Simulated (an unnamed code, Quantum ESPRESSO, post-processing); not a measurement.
# Sc2CCl2 MXene, 1 layer in an electric field, part 5 of 7

Aim: how Sc2CCl2 MXene, 1 layer screens a field along its normal, and what the field does to its bands.

Quantum ESPRESSO 7.5; plane-wave DFT, PBE, GBRV ultrasoft pseudopotentials; geometry and cross-check by the unnamed code with PAW datasets.

So far. Step 11 (Ground state: field 0.4 V/Å): The dipole goes from -0.0000 to 0.1558 e Å, 0.3894 e Å per V/Å. Step 12 (Potential by pp.x): The slope in the vacuum is 0.400 eV/Å for an applied 0.40 V/Å, as it should be.

## 13. Band structure: field 0.4 V/Å

The input, f3.bands.in:

```
&control
  prefix = 'f3.bands'
  outdir = './out'
  pseudo_dir = './pseudo'
  calculation = 'bands'
  tefield = .true.
  dipfield = .true.
/
&system
  ibrav = 0
  nat = 5
  ntyp = 3
  ecutwfc = 40
  ecutrho = 200
  occupations = 'smearing'
  smearing = 'fd'
  degauss = 0.004
  edir = 3
  emaxpos = 0.97
  eopreg = 0.04
  eamp = 0.00777876
  nbnd = 26
/
&electrons
  conv_thr = 1e-07
  mixing_beta = 0.4
  electron_maxstep = 120
  mixing_mode = 'local-TF'
/
ATOMIC_SPECIES
  Cl  35.4500  cl_pbe_v1.4.uspp.F.UPF
  Sc  44.9559  sc_pbe_v1.uspp.F.UPF
  C   12.0110  c_pbe_v1.2.uspp.F.UPF
CELL_PARAMETERS angstrom
  3.44543660479831 0.00000000000000 0.00000000000000
  -1.72271830239915 2.98383562688414 -0.00000000000000
  0.00000000000000 -0.00000000000000 23.02912625740000
ATOMIC_POSITIONS crystal
  Cl  0.333333333333 0.666666666667 0.374023181471
  Sc  0.666666666667 0.333333333333 0.446591237779
  C   -0.000000000000 0.000000000000 0.499999845465
  Sc  0.333333333333 0.666666666667 0.553408711050
  Cl  0.666666666667 0.333333333333 0.625977024234
K_POINTS crystal_b
4
  0.0000000000 0.0000000000 0.0000000000 14
  0.5000000000 0.0000000000 0.0000000000 14
  0.3333333333 0.3333333333 0.0000000000 14
  0.0000000000 0.0000000000 0.0000000000 1
```

Launch:

```bash
cp -r out/f3.save out/f3.bands.save
cp out/f3.xml out/f3.bands.xml
OMP_NUM_THREADS=1 mpirun -n 4 pw.x -nk 4 -in f3.bands.in > f3.bands.out
```

Numbers of over 12 decimals in the logs are rounded to 6 here.

Output:

```text
[banner, memory and clock lines left out]
Program PWSCF v.7.5 starts
[citation notice left out]

[...]
bravais-lattice index     =            0
     lattice parameter (alat)  =       6.5109  a.u.
     unit-cell volume          =    1597.6926 (a.u.)^3
     number of atoms/cell      =            5
     number of atomic types    =            3
     number of electrons       =        40.00
     number of Kohn-Sham states=           26
     kinetic-energy cutoff     =      40.0000  Ry
     charge density cutoff     =     200.0000  Ry
     Exchange-correlation= SLA  PW   PBE  PBE
                           (   1   4   3   4   0   0   0)

[...]
PseudoPot. # 1 for Cl read from file:
     ./pseudo/cl_pbe_v1.4.uspp.F.UPF
     Pseudo is Ultrasoft + core correction, Zval =  7.0
     Generated by new atomic code, or converted to UPF format
     Using radial grid of  909 points,  6 beta functions with:
                l(1) =   0
                l(2) =   0
                l(3) =   1
                l(4) =   1
                l(5) =   2
                l(6) =   2
     Q(r) pseudized with  8 coefficients,  rinner =    1.300   1.300   1.300
                                                       1.300   1.300

     PseudoPot. # 2 for Sc read from file:
     ./pseudo/sc_pbe_v1.uspp.F.UPF
     Pseudo is Ultrasoft + core correction, Zval = 11.0
     Generated by new atomic code, or converted to UPF format
     Using radial grid of  849 points,  6 beta functions with:
                l(1) =   0
                l(2) =   0
                l(3) =   1
                l(4) =   1
                l(5) =   2
                l(6) =   2
     Q(r) pseudized with  6 coefficients,  rinner =    1.200   1.200   1.200
                                                       1.200   1.200

     PseudoPot. # 3 for C  read from file:
     ./pseudo/c_pbe_v1.2.uspp.F.UPF
     Pseudo is Ultrasoft + core correction, Zval =  4.0
     Generated by new atomic code, or converted to UPF format
     Using radial grid of  721 points,  4 beta functions with:
                l(1) =   0
                l(2) =   0
                l(3) =   1
                l(4) =   1
     Q(r) pseudized with  8 coefficients,  rinner =    1.100   1.100   1.100

     atomic species   valence    mass     pseudopotential
     Cl                7.00    35.45000     Cl( 1.00)
     Sc               11.00    44.95590     Sc( 1.00)
     C                 4.00    12.01100     C ( 1.00)

     No symmetry found

[...]
number of k points=    43  Fermi-Dirac smearing, width (Ry)=  0.0040
[...]
Dense  grid:    76353 G-vectors     FFT dimensions: (  30,  30, 200)

     Smooth grid:    54481 G-vectors     FFT dimensions: (  27,  27, 180)

     Check: negative core charge=   -0.000002

     The potential is recalculated from file :
     ./out/f3.bands.save/charge-density

     negative rho (up, down):  2.995E-02 0.000E+00

     Adding external electric field

     Computed dipole along edir(3) :
        Dipole                0.2943 Ry au,          0.7481 Debye
        Dipole field          0.0023 Ry au,

        E field amplitude [Ha a.u.]:  7.7788E-03
        Potential amp.        0.4565 Ry
        Total length         41.7780 bohr

     Starting wfcs are   38 randomized atomic wfcs

     Band Structure Calculation
     Davidson diagonalization with overlap

     ethr =  2.50E-10,  avg # of iterations = 61.1

     End of band structure calculation

          k = 0.0000 0.0000 0.0000 (  6891 PWs)   bands (ev):

   -49.2582 -49.1919 -28.0448 -27.7889 -27.7889 -27.7789 -27.7248 -27.7248
   -16.3989 -16.1131  -9.5732  -5.3432  -4.4300  -3.3139  -3.3139  -3.0082
    -3.0082  -1.6974  -0.8150  -0.8150   1.6575   1.6575   1.9472   2.9332
     3.0188   3.0188

          k = 0.0357 0.0206 0.0000 (  6901 PWs)   bands (ev):

   -49.2578 -49.1917 -28.0438 -27.7971 -27.7898 -27.7739 -27.7272 -27.7252
   -16.3925 -16.1067  -9.5633  -5.3298  -4.4388  -3.3402  -3.3181  -3.0511
    -3.0144  -1.6877  -0.8613  -0.8264   1.6370   1.6787   1.9569   2.9470
     3.0063   3.0241

[...]
```

Numbers from this step:

- valence top, on the run's zero: -0.8150 eV
- conduction bottom, on the run's zero: 0.08249 eV

Band numbers count within the set of bands kept for display. Electronic bands along the path, in eV, zero at the highest filled level of the SCF mesh; v1 is the highest filled band, c1 the lowest empty one:

```
point     v4     v3     v2     v1    c1    c2    c3    c4
    Γ  -2.19  -0.88   0.00   0.00  2.47  2.47  2.76  3.75
    M  -2.69  -1.79  -0.65  -0.28  0.90  3.83  4.18  4.42
    K  -3.28  -1.47  -1.47  -0.53  2.97  3.26  3.27  4.30
    Γ  -2.19  -0.88   0.00   0.00  2.47  2.47  2.76  3.75
```

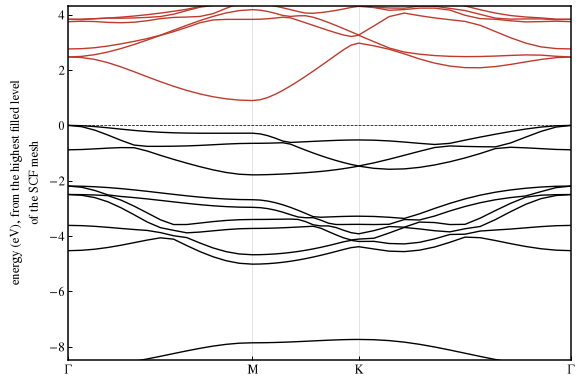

Electronic bands along the path; lines of filled and empty bands in two colours.

Upper empty bands that drop with the field can be states of the vacuum, held by the sawtooth; they depend on the cell's width.

Along this path the valence top lies at Γ and the conduction bottom at M.

## 14. Density by pp.x

plot_num = 0 writes the valence density.

The input, f0.rho.in:

```
&inputpp
  prefix = 'f0'
  outdir = './out'
  filplot = 'f0.rho.dat'
  plot_num = 0
/
```

Launch:

```bash
OMP_NUM_THREADS=1 mpirun -n 4 pp.x -in f0.rho.in > f0.rho.out
```

Output:

```text
[banner, memory and clock lines left out]
Program POST-PROC v.7.5 starts

          URL

     ./out/f0.save/

     IMPORTANT: XC functional enforced from input :
     Exchange-correlation= PBE
                           (   1   4   3   4   0   0   0)
     Any further DFT definition will be discarded
     Please, verify this is what you really want

     Check: negative core charge=   -0.000002

     negative rho (up, down):  2.996E-02 0.000E+00

     Adding external electric field

     Computed dipole along edir(3) :
        Dipole               -0.0000 Ry au,         -0.0001 Debye
        Dipole field         -0.0000 Ry au,

        Potential amp.        0.0000 Ry
        Total length         41.7780 bohr

     Calling punch_plot, plot_num =   0
     Writing data to file  f0.rho.dat
     Message from routine chdens:
     namelist plot not found or invalid, exiting
```

Read from the output:

```
electrons by integration : 40.00 e
```

The valence density, planar mean oscillates, so the rows of the table below give means over windows of 1.5 Å about each position, cut where the curve ends. Its maxima inside the range that stand out by 2 % of the span (Å: e/Å³): 8.9: 0.482, 10.4: 0.907, 12.7: 0.907, 14.2: 0.482. Its minima: 9.4: 0.293, 11.9: 0.417, 13.6: 0.293.

Mean over planes. Table of valence density, planar mean by z; means over each step:

```
z (Å)  valence density, planar mean (e/Å³)
 5.25                               7.5e-5
 6.75                               0.0127
 8.25                                0.344
 9.75                                0.580
11.25                                0.498
12.75                                0.676
14.25                                0.412
15.75                               0.0714
17.25                               4.5e-4
18.75                               3.2e-6
```

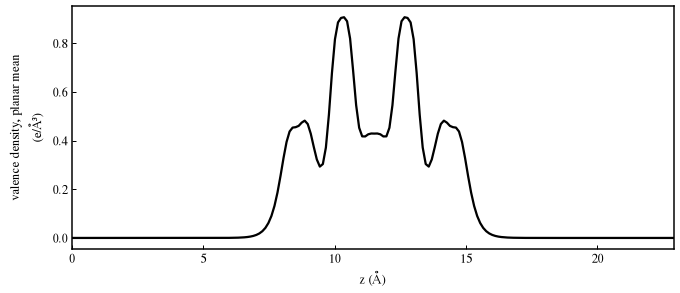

Valence density, planar mean, plotted against z.

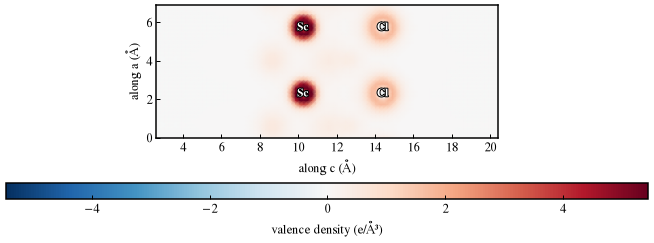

Valence density in the ca plane at fractional y = 0.333, with atoms of Sc and Cl within 0.2 Å of it. It is the smooth field of the valence electrons, not physical close to the nuclei. The far vacuum is left out of the map.

The density integrates to 40.000 electrons, as the 40 of the input ask.

## 15. Valence density

The input, f2.rho.in:

```
&inputpp
  prefix = 'f2'
  outdir = './out'
  filplot = 'f2.rho.dat'
  plot_num = 0
/
```

Launch:

```bash
OMP_NUM_THREADS=1 mpirun -n 4 pp.x -in f2.rho.in > f2.rho.out
```

## 16. Charge moved by a field of 0.2 V/Å

This step gave:

```
largest charge moved across a plane : 0.001090 e/Å²
dipole step                         : -1.370 eV
```

The planar mean oscillates, so the rows of the table below give means over windows of 1 Å about each position, cut where the curve ends. Its maxima inside the range that stand out by 2 % of the span (Å: e/Å³): 7.8: 7.5e-4, 10.2: 4.0e-4, 11.7: 1.8e-5, 13.6: 3.0e-4. Its minima: 9.4: -3.1e-4, 11.3: -2.3e-5, 12.8: -3.9e-4, 15.2: -7.6e-4.

Table of planar mean by z; means over each step:

```
z (Å)  planar mean (e/Å³)
    3              2.7e-8
    4              3.0e-7
    5              3.6e-6
    6              4.1e-5
    7              3.2e-4
    8              5.7e-4
    9             -4.9e-5
   10              1.0e-4
   11              9.4e-5
   12             -9.0e-5
   13             -1.1e-4
   14              6.1e-5
   15             -5.7e-4
   16             -3.3e-4
   17             -4.0e-5
   18             -3.2e-6
   19             -2.3e-7
   20             -1.7e-8
```

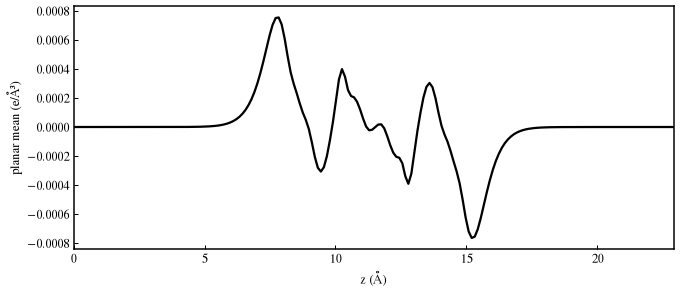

Planar mean, plotted against z.

The running integral, electrons below z oscillates, so the rows of the table below give means over windows of 2 Å about each position, cut where the curve ends. Its maxima inside the range that stand out by 2 % of the span (Å: e/Å²): 8.9: 9.9e-4, 11.2: 0.00109, 14.0: 9.9e-4. Its minima: 9.8: 8.2e-4, 13.1: 8.2e-4.

The running integral, electrons below z by z; means over each step:

```
z (Å)  running integral, electrons below z (e/Å²)
    2                                      2.2e-9
    4                                      2.6e-7
    6                                      3.4e-5
    8                                      6.8e-4
   10                                      9.4e-4
   12                                     0.00103
   14                                      9.0e-4
   16                                      2.0e-4
   18                                      2.1e-6
   20                                      1.1e-8
```

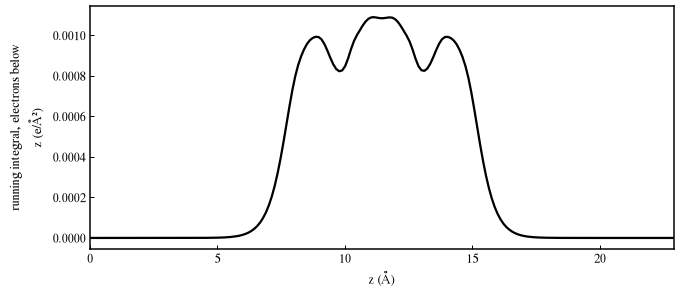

Running integral, electrons below z against z.

## 17. Polarisability from the dipole between 0 and 0.1 V/A

Read from the output:

| Property | Result |
| --- | --- |
| change of slope in the vacuum | 0.10000 eV/Å |
| polarisability a cell | 5.603 Å³ |
| sheet polarisability 4πα/A | 6.849 Å |

Table of change of the potential energy, second field less first by z:

```
z (Å)  change of the potential energy, second field less first (eV)
    0                                                        -0.404
    2                                                        -0.609
    4                                                        -0.409
    6                                                        -0.209
    8                                                       -0.0492
   10                                                       -0.0128
   12                                                        8.4e-4
   14                                                        0.0310
   16                                                         0.112
   18                                                         0.306
   20                                                         0.506
   22                                                         0.706
```

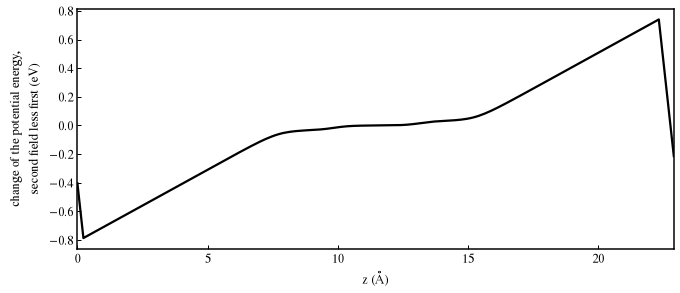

Change of the potential energy, second field less first, plotted against z.

## 18. Dipole against field

The dipole along the normal, dipole moment by applied field:

```
applied field (V/Å)  dipole along the normal, dipole moment (e·Å)
              0.000                                       -2.1e-5
              0.100                                        0.0389
              0.200                                        0.0778
              0.400                                         0.156
```

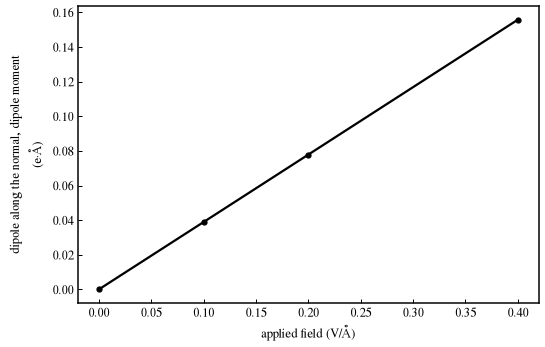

Dipole along the normal, dipole moment, plotted against applied field.

## 19. The same in the unnamed code: field 0.1 V/Å

A second code with its own PAW datasets, on the same atoms.

Level of this step: plane-wave DFT, PBE, unnamed-code PAW (unnamed code).

The input, input.yaml:

```yaml
crystal:
  lattice:
    - [3.4454366048, 0.0, 0.0]
    - [-1.7227183024, 2.9838356269, 0.0]
    - [0.0, 0.0, 23.0291262574]
  atoms:
    - { symbol: Cl, position: [0.3333333333, 0.6666666667, 0.3740231815] }
    - { symbol: Sc, position: [0.6666666667, 0.3333333333, 0.4465912378] }
    - { symbol: C, position: [0.0, 0.0, 0.4999998455] }
    - { symbol: Sc, position: [0.3333333333, 0.6666666667, 0.5534087111] }
    - { symbol: Cl, position: [0.6666666667, 0.3333333333, 0.6259770242] }
kpoints:
  mp_grid: { grid: [12, 12, 1] }
hamiltonian:
  xc: pbe
scf:
  occupations: { method: fermi_dirac, width: 0.054 }
  convergence: { dr2_threshold: 1.0e-09 }
efield:
  axis: 3
  dipole_correction: true
  ramp_position: 0.97
  ramp_width: 0.04
  amplitude: 0.1
output:
  write_potential: true
  write_density: true
  volumetric_format: npy
```

Launch:

```bash
dft run input.yaml --threads 4 --pin off --max-ram 8192MiB --backend cpu --events-out ev --progress --plain --runs-dir out
```

Output:

```text
[...]
Crystal: 5 atoms, lattice volume = 236.754 Å³
Basis set: ecut = 420 eV, 4589 PW (Γ)
Bands: 25, of which v1, the nominal top of the filled ones, is band 20 counted from 1 (19 counted from 0)
Symmetry: 6 space group operations
k-points: 19 of 144 (time reversal used)
[...]
SCF iter   1: F=—  HF=-6693.596462 eV  |F-HF|=—  |Δ(HF+E_count)|=         —  Δρ=6.15e-2  dr2=1.94e1  ethr=3.10e-3  p=0.044 e·Å  D=3.34e-2 V/Å  ΔV_dip=-0.77 eV  dr2_dipole=3.35e-4  V_vac-E_F(+/−)=9.20/7.86 eV  ⟨swp⟩=6.5  Hψ=2322  notcnv=0
[...]
SCF iter  14: F=-6689.361685 eV  HF=-6689.361685 eV  |F-HF|=1.36e-10  |Δ(HF+E_count)|=   4.69e-9  Δρ=4.31e-7  dr2=4.28e-10  ethr=2.50e-12  p=0.039 e·Å  D=2.98e-2 V/Å  ΔV_dip=-0.69 eV  dr2_dipole=1.91e-11  V_vac-E_F(+/−)=6.21/4.78 eV  ⟨swp⟩=8.5  Hψ=1935  notcnv=0
SCF 1 converged in 14 iterations: F = -6689.361685 eV  dr2 = 4.28e-10
[...]
SCF converged after 14 iterations
Free energy (F): -6689.361685 eV
[...]
Internal energy: -6689.361667 eV  (E = F + TS)
E sigma→0 (E₀):  -6689.361676 eV
Entropy (-TS):   -0.000017 eV (-0.003 meV/atom)
Fermi energy:    -0.409434 eV
Dipole field:    D = 0.029745 V/Å  (p = 0.038918 e·Å, saw-weighted, corrected)
Work function:   not extracted (applied field tilts the vacuum); planar V_es + V_field profile in the machine report
[...]
--- Band table (eV; the first three rows and the last of 19) ---
  k-point 0: bands = [... 16 lower, -3.1118, -1.7433, -0.8609, -0.8609, 1.6121, 1.6121, 1.9033, 2.9723, ... 1 higher]
  k-point 1: bands = [... 16 lower, -3.1503, -1.7012, -1.0883, -0.9177, 1.4900, 1.7238, 1.9663, 2.8980, ... 1 higher]
  k-point 2: bands = [... 16 lower, -3.2536, -1.6600, -1.5239, -1.0293, 1.1379, 2.0125, 2.1499, 2.8662, ... 1 higher]
  k-point 18: bands = [... 16 lower, -4.2513, -2.3328, -2.3312, -1.3887, 2.1141, 2.4009, 2.4035, 3.4407, ... 1 higher]
```

Run time: 5.3 s. Hardware: 4 threads; peak memory 0.51 GiB; 20 s of CPU time.

Numbers from this step:

| Property | Result |
| --- | --- |
| free energy | -6689.3617 eV |
| Fermi energy | -0.4094 eV |
| gap by band count | 0.8967 eV |
| dipole along the normal | 0.03892 e·Å |

At 0.1 V/Å the unnamed code's dipole is 0.0389 e Å against 0.0389 from pw.x.

## 20. Cross-check with the unnamed code: field -0.1 V/Å

input.yaml is the input of step 19 with these lines changed:

```diff
@@ -23,3 +23,3 @@
   ramp_width: 0.04
-  amplitude: 0.1
+  amplitude: -0.1
 output:
```

Output:

```text
[...]
Crystal: 5 atoms, lattice volume = 236.754 Å³
Basis set: ecut = 420 eV, 4589 PW (Γ)
Bands: 25, of which v1, the nominal top of the filled ones, is band 20 counted from 1 (19 counted from 0)
Symmetry: 6 space group operations
k-points: 19 of 144 (time reversal used)
[...]
k-point 0: bands = [... 16 lower, -3.1442, -1.7756, -0.8933, -0.8933, 1.5797, 1.5797, 1.8710, 2.9400, ... 1 higher]
  k-point 1: bands = [... 16 lower, -3.1826, -1.7336, -1.1206, -0.9501, 1.4576, 1.6914, 1.9340, 2.8656, ... 1 higher]
  k-point 2: bands = [... 16 lower, -3.2859, -1.6923, -1.5562, -1.0617, 1.1055, 1.9801, 2.1176, 2.8339, ... 1 higher]
  k-point 18: bands = [... 16 lower, -4.2836, -2.3652, -2.3636, -1.4211, 2.0817, 2.3685, 2.3712, 3.4084, ... 1 higher]
[key lines of the parts left out:]
SCF converged after 14 iterations
Free energy (F): -6689.361685 eV
Fermi energy:    -0.441787 eV
Dipole field:    D = -0.029745 V/Å  (p = -0.038917 e·Å, saw-weighted, corrected)
```

Elapsed: 5.4 s, on 4 threads; peak memory 0.52 GiB; 20 s of CPU time.

Read from the output:

| Quantity | Value |
| --- | --- |
| Fermi energy | -0.4418 eV |
| dipole along the normal | -0.03892 e·Å |

## 21. Dipole against field, the unnamed code

Table of dipole along the normal, dipole moment by applied field:

```
applied field (V/Å)  dipole along the normal, dipole moment (e·Å)
            -0.1000                                       -0.0389
             0.0000                                        9.4e-6
             0.1000                                        0.0389
```

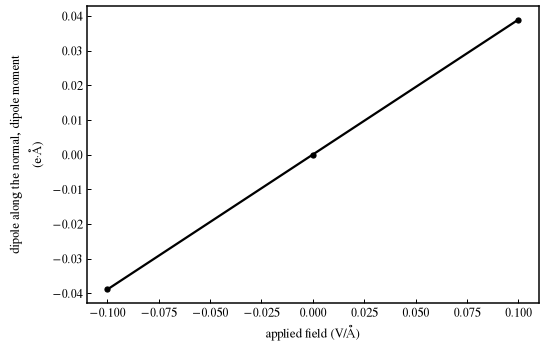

Dipole along the normal, dipole moment against applied field.

(Continued in part 6 of 7.)

[Logs are printed without paths, hosts, clocks, repeated set-up lines and the standing remarks that a program may print on its own settings, such as how far it seeks lower states.]

[Hosts, paths, dates, database ids (printed as entryN), source tags and the programs' standing remarks are cut or masked in the printed files.]

[Maps of the electrostatic potential energy from the unnamed code leave out the sawtooth potential of an applied field or a dipole correction, so their vacuum need not be flat; planar profiles and work functions include it.]
